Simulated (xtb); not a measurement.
**Geometry relaxation, with input and output: C₃H₄BN (part 1 of 4)**

C₃H₄BN, SMILES C#C[BH2-][N+]#C, computed with GFN1-xTB (xtb 6.7.1).

The geometry comes from this level: GFN2-xTB.

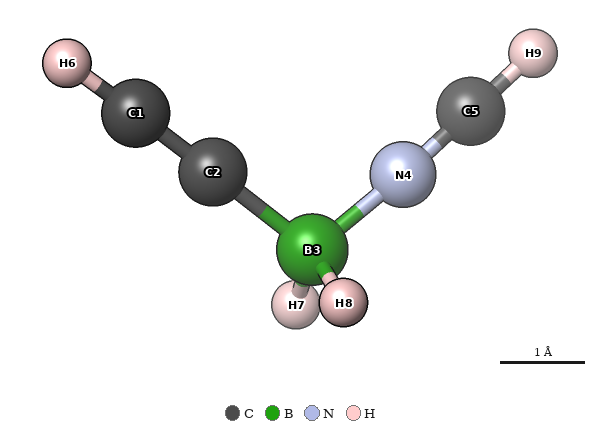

Fig. 1: The starting structure (ball-and-stick view, seen at a tilt; atoms are numbered from 1 in the order of the input).

**The input (input.xyz)**
```
9
C3H4BN
C      1.55532     1.01743    -1.31961
C      0.96802     0.18611    -0.68425
B      0.21611    -0.90572     0.13555
N     -0.95146    -0.22400     0.68275
C     -1.84667     0.36872     1.08680
H      2.08722     1.72983    -1.88247
H      0.84352    -1.29484     1.07231
H     -0.20311    -1.78921    -0.54734
H     -2.66895     0.91167     1.45625
```

Hardware: 1 thread of Intel Xeon (Sapphire Rapids), 288 GiB of memory available, shared host.

Command:
```bash
xtb input.xyz --gfn 1 --ohess vtight -c 0 > out.txt 2> xtb.err
```

**What the program printed**
```
* xtb version 6.7.1
   ID    Z sym.   atoms
    1    6 C      1, 2, 5
    2    5 B      3
    3    7 N      4
    4    1 H      6-9

           -------------------------------------------------
          |                Calculation Setup                |
           -------------------------------------------------

          program call               : xtb input.xyz --gfn 1 --ohess vtight -c 0
          coordinate file            : input.xyz
          omp threads                :                     1

           -------------------------------------------------
          |                 G F N 1 - x T B                 |
           -------------------------------------------------

      * Hamiltonian:
        H0-scaling (s, p, d)           1.850000    2.250000    2.000000
        zeta-weighting                 0.000000
      * Dispersion:
        s8                             2.400000
        a1                             0.630000
        a2                             5.000000
        s9                             0.000000
      * Repulsion:
        kExp                           1.500000
        rExp                           1.000000
      * Coulomb:
        alpha                          2.000000
        third order                    atomic
        anisotropic                    false
      * Halogen bond correction:
        rad-scale                      1.300000
        damping                        0.440000

          ...................................................
          :                      SETUP                      :
          :.................................................:
          :  # basis functions                  28          :
          :  # atomic orbitals                  28          :
          :  # shells                           18          :
          :  # electrons                        24          :
          :  # halogen bonds                     0          :
          :  max. iterations                   250          :
          :  Hamiltonian                  GFN1-xTB          :
          :  restarted?                      false          :
          :  GBSA solvation                  false          :
          :  PC potential                    false          :
          :  electronic temp.          300.0000000     K    :
          :  accuracy                    1.0000000          :
          :  -> integral cutoff          0.2500000E+02      :
          :  -> integral neglect         0.1000000E-07      :
          :  -> SCF convergence          0.1000000E-05 Eh   :
          :  -> wf. convergence          0.2000000E-04 e    :
          :  Broyden damping             0.4000000          :
          :  net charge                          0          :
          :  unpaired electrons                  0          :
          ...................................................

 iter      E             dE          RMSdq      gap      omega  full diag
   1    -13.1922070 -0.131922E+02  0.967E+00    6.20       0.0  T
   2    -13.2420157 -0.498087E-01  0.569E+00    3.99       1.0  T
   3    -13.2398144  0.220130E-02  0.957E-01    2.57       1.0  T
   4    -13.2452273 -0.541294E-02  0.413E-01    3.42       1.0  T
   5    -13.2467578 -0.153044E-02  0.140E-01    3.24       1.0  T
   6    -13.2468468 -0.890588E-04  0.314E-02    3.22       1.1  T
   7    -13.2468477 -0.874728E-06  0.882E-03    3.22       3.8  T
   8    -13.2468485 -0.756480E-06  0.353E-03    3.23       9.4  T
   9    -13.2468486 -0.923551E-07  0.565E-04    3.22      59.0  T
  10    -13.2468486 -0.175512E-08  0.312E-04    3.22     106.9  T
  11    -13.2468486 -0.780474E-09  0.130E-05    3.22    2570.1  T
  12    -13.2468486 -0.151523E-11  0.250E-06    3.22   13309.7  T

   *** convergence criteria satisfied after 12 iterations ***

         #    Occupation            Energy/Eh            Energy/eV
      -------------------------------------------------------------
         1        2.0000           -0.8275417             -22.5186
       ...           ...                  ...                  ...
         6        2.0000           -0.5757466             -15.6669
         7        2.0000           -0.5413365             -14.7305
         8        2.0000           -0.5054779             -13.7548
         9        2.0000           -0.4535785             -12.3425
        10        2.0000           -0.4469614             -12.1624
        11        2.0000           -0.4223995             -11.4941
        12        2.0000           -0.4085336             -11.1168 (HOMO)
        13                         -0.2900385              -7.8923 (LUMO)
        14                         -0.2870798              -7.8118
        15                         -0.1641230              -4.4660
        16                         -0.1597624              -4.3474
        17                         -0.1583450              -4.3088
       ...                                ...                  ...
        28                          1.4369594              39.1017
      -------------------------------------------------------------
                  HL-Gap            0.1184952 Eh            3.2244 eV
             Fermi-level           -0.3492861 Eh           -9.5046 eV

 SCC (total)                   0 d,  0 h,  0 min,  0.006 sec
 SCC setup                      ...        0 min,  0.000 sec (  1.428%)
 Dispersion                     ...        0 min,  0.000 sec (  0.649%)
 classical contributions        ...        0 min,  0.000 sec (  0.269%)
 integral evaluation            ...        0 min,  0.001 sec ( 23.817%)
 iterations                     ...        0 min,  0.002 sec ( 31.525%)
 molecular gradient             ...        0 min,  0.002 sec ( 40.066%)
 printout                       ...        0 min,  0.000 sec (  2.085%)

         :::::::::::::::::::::::::::::::::::::::::::::::::::::
         ::                     SUMMARY                     ::
         :::::::::::::::::::::::::::::::::::::::::::::::::::::
         :: total energy             -12.942984629557 Eh    ::
         :: gradient norm              0.034560842415 Eh/a0 ::
         :: HOMO-LUMO gap              3.224418273967 eV    ::
         ::.................................................::
         :: SCC energy               -13.246848556871 Eh    ::
         :: -> electrostatic           0.014654204861 Eh    ::
         :: repulsion energy           0.306503627803 Eh    ::
         :: dispersion energy         -0.002639700489 Eh    ::
         :: halogen bond corr.         0.000000000000 Eh    ::
         :: add. restraining           0.000000000000 Eh    ::
         :: total charge              -0.000000000000 e     ::
         :::::::::::::::::::::::::::::::::::::::::::::::::::::

      -----------------------------------------------------------
     |                   =====================                   |
     |                        A N C O P T                        |
     |                   =====================                   |
     |               Approximate Normal Coordinate               |
     |                Rational Function Optimizer                |
      -----------------------------------------------------------
      -----------------------------------------------------------
     |                   =====================                   |
     |                        A N C O P T                        |
     |                   =====================                   |
     |               Approximate Normal Coordinate               |
     |                Rational Function Optimizer                |
      -----------------------------------------------------------

          ...................................................
          :                      SETUP                      :
          :.................................................:
          :   optimization level         verytight          :
          :   max. optcycles                   200          :
          :   ANC micro-cycles                  20          :
          :   degrees of freedom                21          :
          :.................................................:
          :   RF solver                   davidson          :
          :   write xtbopt.log                true          :
          :   linear?                        false          :
          :   energy convergence         0.1000000E-06 Eh   :
          :   grad. convergence          0.2000000E-03 Eh/α :
          :   maxmium RF displ.          1.0000000          :
          :   Hlow (freq-cutoff)         0.1000000E-01      :
          :   Hmax (freq-cutoff)         5.0000000          :
          :   S6 in model hess.         20.0000000          :
          ...................................................

generating ANC from exact Hessian ...
Using Lindh-Hessian (1995)
 Shifting diagonal of input Hessian by    9.8158160720192757E-003
 Lowest  eigenvalues of input Hessian
    0.000000    0.000000    0.000000    0.000000    0.000000    0.010000
    0.000000    0.010708    0.012002    0.015389    0.021125    0.050208
    0.054961    0.058789    0.074554    0.112096    0.197976    0.333399
 Highest eigenvalues
    0.685241    0.798599    0.959180    1.048216    2.428936    2.754399

........................................................................
.............................. CYCLE    1 ..............................
........................................................................

 iter      E             dE          RMSdq      gap      omega  full diag
   1    -13.2468486 -0.132468E+02  0.844E-07    3.22       0.0  T
   2    -13.2468486 -0.319744E-13  0.563E-07    3.22   59213.2  T
   3    -13.2468486  0.888178E-14  0.109E-07    3.22  100000.0  T
     SCC iter.                  ...        0 min,  0.001 sec
     gradient                   ...        0 min,  0.002 sec
 * total energy  :   -12.9429846 Eh     change       -0.7460699E-13 Eh
   gradient norm :     0.0345608 Eh/α   predicted     0.0000000E+00 (-100.00%)
   displ. norm   :     0.1282249 α      lambda       -0.2388344E-02
   maximum displ.:     0.0775872 α      in ANC's #8, #10, #11, ...

........................................................................
.............................. CYCLE    2 ..............................
........................................................................

 iter      E             dE          RMSdq      gap      omega  full diag
   1    -13.2372587 -0.132373E+02  0.118E-01    3.12       0.0  T
   2    -13.2372986 -0.399134E-04  0.767E-02    3.09       1.0  T
   3    -13.2373293 -0.306979E-04  0.291E-02    3.10       1.1  T
   4    -13.2373296 -0.330711E-06  0.534E-03    3.10       6.2  T
   5    -13.2373297 -0.493927E-07  0.193E-03    3.10      17.2  T
   6    -13.2373297 -0.517991E-08  0.594E-05    3.10     561.4  T
   7    -13.2373297 -0.114735E-10  0.167E-05    3.10    1990.6  T
     SCC iter.                  ...        0 min,  0.001 sec
     gradient                   ...        0 min,  0.002 sec
 * total energy  :   -12.9446456 Eh     change       -0.1660933E-02 Eh
   gradient norm :     0.0250068 Eh/α   predicted    -0.1213806E-02 ( -26.92%)
   displ. norm   :     0.1031571 α      lambda       -0.1147052E-02
   maximum displ.:     0.0486284 α      in ANC's #10, #2, #11, ...

........................................................................
.............................. CYCLE    3 ..............................
........................................................................

 iter      E             dE          RMSdq      gap      omega  full diag
   1    -13.2346519 -0.132347E+02  0.118E-01    3.10       0.0  T
   2    -13.2346931 -0.412173E-04  0.790E-02    3.07       1.0  T
   3    -13.2347231 -0.300372E-04  0.309E-02    3.08       1.1  T
   4    -13.2347234 -0.292404E-06  0.537E-03    3.08       6.2  T
   5    -13.2347235 -0.447947E-07  0.191E-03    3.08      17.5  T
   6    -13.2347235 -0.601097E-08  0.145E-04    3.08     230.5  T
   7    -13.2347235 -0.953744E-10  0.147E-05    3.08    2263.3  T
     SCC iter.                  ...        0 min,  0.001 sec
     gradient                   ...        0 min,  0.002 sec
 * total energy  :   -12.9453175 Eh     change       -0.6719101E-03 Eh
   gradient norm :     0.0098529 Eh/α   predicted    -0.5796286E-03 ( -13.73%)
   displ. norm   :     0.1762824 α      lambda       -0.5922532E-03
   maximum displ.:     0.1150257 α      in ANC's #1, #3, #4, ...

........................................................................
.............................. CYCLE    4 ..............................
........................................................................

 iter      E             dE          RMSdq      gap      omega  full diag
   1    -13.2326055 -0.132326E+02  0.831E-02    3.08       0.0  T
   2    -13.2326240 -0.184764E-04  0.538E-02    3.06       1.0  T
   3    -13.2326362 -0.122491E-04  0.232E-02    3.07       1.4  T
   4    -13.2326364 -0.182187E-06  0.477E-03    3.07       7.0  T
   5    -13.2326365 -0.584643E-07  0.145E-03    3.07      23.0  T
   6    -13.2326365 -0.326889E-08  0.406E-05    3.07     822.0  T
   7    -13.2326365 -0.789235E-11  0.837E-06    3.07    3981.5  T
     SCC iter.                  ...        0 min,  0.001 sec
     gradient                   ...        0 min,  0.002 sec
 * total energy  :   -12.9451023 Eh     change        0.2151961E-03 Eh
   gradient norm :     0.0093011 Eh/α   predicted    -0.3053280E-03 (-241.88%)
   displ. norm   :     0.1215207 α      lambda       -0.7748624E-03
   maximum displ.:     0.0927110 α      in ANC's #1, #3, #4, ...

........................................................................
.............................. CYCLE    5 ..............................
........................................................................

 iter      E             dE          RMSdq      gap      omega  full diag
   1    -13.2356453 -0.132356E+02  0.251E-02    3.07       0.0  T
   2    -13.2356467 -0.147526E-05  0.150E-02    3.08       2.2  T
   3    -13.2356474 -0.684939E-06  0.798E-03    3.08       4.2  T
   4    -13.2356475 -0.433104E-07  0.178E-03    3.08      18.7  T
   5    -13.2356475 -0.102836E-07  0.537E-04    3.08      62.1  T
   6    -13.2356475 -0.549171E-09  0.406E-05    3.08     820.2  T
   7    -13.2356475 -0.776801E-11  0.453E-06    3.08    7364.8  T
     SCC iter.                  ...        0 min,  0.001 sec
     gradient                   ...        0 min,  0.002 sec
 * total energy  :   -12.9454892 Eh     change       -0.3869407E-03 Eh
   gradient norm :     0.0029350 Eh/α   predicted    -0.3931546E-03 (   1.61%)
   displ. norm   :     0.0254319 α      lambda       -0.2344423E-04
   maximum displ.:     0.0132572 α      in ANC's #3, #2, #5, ...

........................................................................
.............................. CYCLE    6 ..............................
........................................................................

 iter      E             dE          RMSdq      gap      omega  full diag
   1    -13.2355854 -0.132356E+02  0.370E-03    3.08       0.0  T
   2    -13.2355854 -0.285985E-07  0.172E-03    3.08      19.4  T
   3    -13.2355854 -0.552606E-08  0.128E-03    3.08      26.0  T
   4    -13.2355854 -0.426147E-08  0.307E-04    3.08     108.6  T
   5    -13.2355854 -0.100133E-09  0.420E-05    3.08     794.5  T
   6    -13.2355854 -0.423839E-11  0.106E-05    3.08    3140.8  T
     SCC iter.                  ...        0 min,  0.001 sec
     gradient                   ...        0 min,  0.002 sec
 * total energy  :   -12.9454953 Eh     change       -0.6121889E-05 Eh
   gradient norm :     0.0017773 Eh/α   predicted    -0.1172955E-04 (  91.60%)
   displ. norm   :     0.0324339 α      lambda       -0.1520047E-04
   maximum displ.:     0.0301911 α      in ANC's #2, #3, #1, ...
```

Timing: the xtb run behind this (9 atoms in its input) needed 0.36 s of wall time on one thread of Intel Xeon Platinum 8488C (Sapphire Rapids). The machine was shared with other jobs, which can slow a run.
